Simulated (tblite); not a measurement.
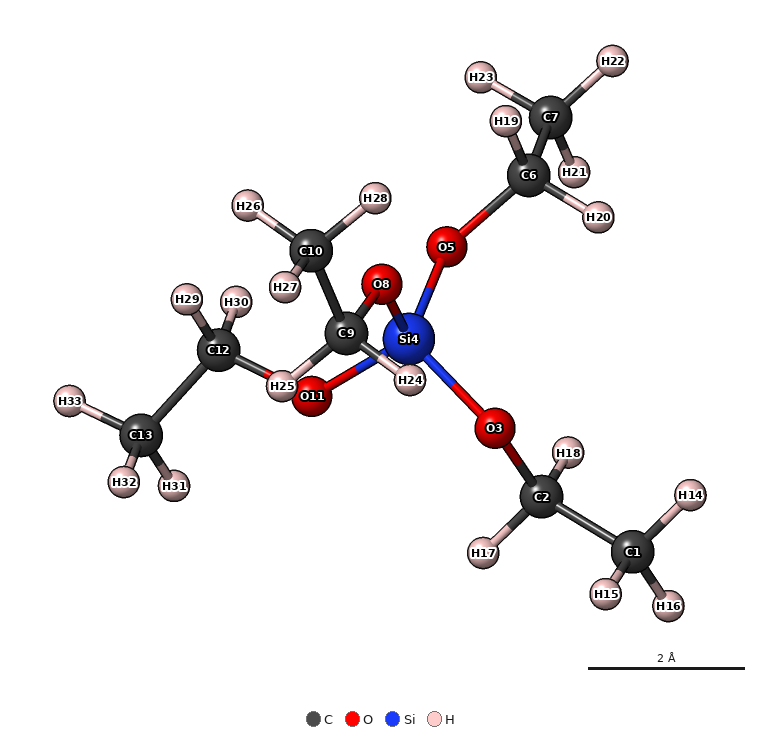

**Figure 1.** The structure as given in the input (ball-and-stick view, seen at a tilt; atoms are numbered from 1 in the order of the input). Bond lengths as drawn: C–C 1.52 Å, C–H 1.09 to 1.10 Å, C–O 1.41 Å and O–Si 1.62 Å.

Frequency calculation of C$_{8}$H$_{20}$O$_{4}$Si

- system: C$_{8}$H$_{20}$O$_{4}$Si (tetraethyl orthosilicate)
- method: GFN2-xTB harmonic vibrations, gas phase (tblite 0.8.0)

What the program printed:
```
mode    cm-1     km/mol
  1      -7.8      0.00
  2      12.5      0.53
  3      20.4      0.43
  4      21.5      0.46
  5      47.5      1.61
  6      49.3      0.07
  7      57.3      2.60
  8      58.2      2.44
  9      65.6      0.85
 10     115.5      3.72
 11     116.0      3.72
 12     139.7      0.00
 13     197.2      0.00
 14     200.5      2.47
 15     212.7      0.60
 16     213.1      0.61
 17     260.3      0.08
 18     260.5     16.81
 19     278.2     22.85
 20     278.2     22.87
 21     295.8     34.56
 22     299.1      0.00
 23     426.9     25.57
 24     427.0     25.48
 25     456.6     34.14
 26     691.4      0.00
 27     795.9     67.38
 28     817.6    132.87
 29     817.8    132.74
 30     826.3      0.91
 31     826.4     12.82
 32     826.6     10.76
 33     826.8      7.26
 34     988.4      0.01
 35    1002.1    119.46
 36    1009.3    111.54
 37    1009.4    110.35
 38    1094.8     69.89
 39    1095.7      0.25
 40    1097.7     59.56
 41    1097.8     59.41
 42    1131.5    440.73
 43    1134.5    227.90
 44    1134.7    226.17
 45    1142.8      0.22
 46    1144.4     15.33
 47    1144.8    111.73
 48    1145.0    106.43
 49    1163.1      0.03
 50    1253.4      0.57
 51    1253.6      0.50
 52    1254.0      0.17
 53    1256.5      0.59
 54    1335.7      0.02
 55    1338.5     13.84
 56    1338.7      7.56
 57    1338.9      7.46
 58    1395.3      0.03
 59    1396.0     14.20
 60    1396.5      9.26
 61    1396.5      9.36
 62    1475.6      2.27
 63    1475.8      2.50
 64    1475.8      0.86
 65    1476.0      4.38
 66    1485.0      0.94
 67    1485.1      0.98
 68    1489.9      0.01
 69    1490.7      0.61
 70    1496.1      3.85
 71    1496.2      4.63
 72    1496.3      1.44
 73    1496.6      1.20
 74    2896.5     41.02
 75    2897.6     39.26
 76    2898.4     29.97
 77    2899.6     81.04
 78    2923.5     23.80
 79    2924.2     30.14
 80    2924.6     66.54
 81    2925.0     75.44
 82    3043.6     35.83
 83    3043.8      1.26
 84    3044.0     46.20
 85    3044.3     13.50
 86    3044.7     37.96
 87    3045.1     58.74
 88    3045.2     12.17
 89    3045.4     23.95
 90    3050.7     24.96
 91    3051.4     25.29
 92    3051.5     26.69
 93    3051.6     25.02
ZPE 730.476  H(298)-E 784.428  G(298)-E 607.498 kJ/mol  S 593.42 J/(mol K)
```

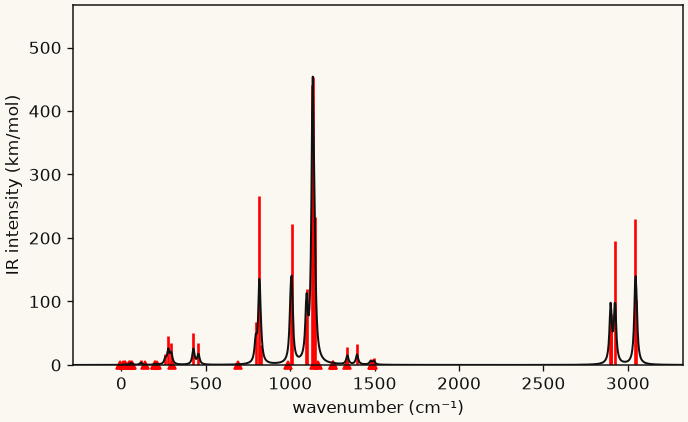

**Figure 2.** Harmonic infrared spectrum, unscaled: sticks (degenerate modes added up, dark ones marked on the axis) with a Lorentzian envelope of 16 cm⁻¹ full width, scaled to the tallest stick. 93 modes from 8i to 3052 cm⁻¹, none imaginary beyond the noise of the force constants (under 8i cm⁻¹). The strongest line is at 1135 cm⁻¹ (454 km/mol).

This output came from the following input.

Input:
```
{"job": {"kind": "ir", "xc": "GFN2-xTB", "basis": "xTB"}, "charge": 0, "multiplicity": 1}
C     -1.826290    -2.890950    -2.005826
C     -0.737177    -2.385745    -1.071975
O     -0.781548    -0.976618    -1.031938
Si    -0.000827     0.000681     0.001008
O     -0.398505    -0.184281     1.562781
C     -1.662819     0.023881     2.151865
C     -1.648401    -0.525870     3.569799
O     -0.398192     1.519979    -0.405229
C     -0.244792     2.135432    -1.664855
C     -0.490658     3.629352    -1.520471
O      1.576630    -0.356339    -0.122526
C      2.643560     0.232133     0.587476
C      3.958810    -0.202314    -0.040613
H     -2.802128    -2.583409    -1.639075
H     -1.684478    -2.473186    -2.998842
H     -1.792380    -3.975388    -2.065248
H      0.251269    -2.699234    -1.424234
H     -0.880116    -2.786689    -0.061921
H     -1.878490     1.097474     2.154811
H     -2.432984    -0.476344     1.553704
H     -1.444130    -1.593230     3.552819
H     -2.610279    -0.353606     4.044748
H     -0.870490    -0.035228     4.148239
H     -0.959030     1.690680    -2.365787
H      0.765747     1.946616    -2.044704
H      0.230473     4.059269    -0.830179
H     -0.396648     4.117298    -2.486681
H     -1.488705     3.802857    -1.127672
H      2.545740     1.323234     0.558495
H      2.589739    -0.085626     1.634046
H      4.036618    -1.285847    -0.021623
H      4.003839     0.128476    -1.074982
H      4.792765     0.226186     0.508424
```

The first line tells a small driver script what to run in tblite; the rest is the geometry in Å.

Launch command:
```bash
OMP_NUM_THREADS=1 python <driver script> task.json out
```

Summary:

```csv
quantity,value
outcome,converged
total energy,−1238.3502 eV
zero-point energy,174.5880 kcal/mol
hardware,"1 CPU thread, shared host"
wall time,3 s
peak memory,0.19 GiB
```

Hardware used: one thread of Arm Neoverse V1. The machine was shared with other jobs.
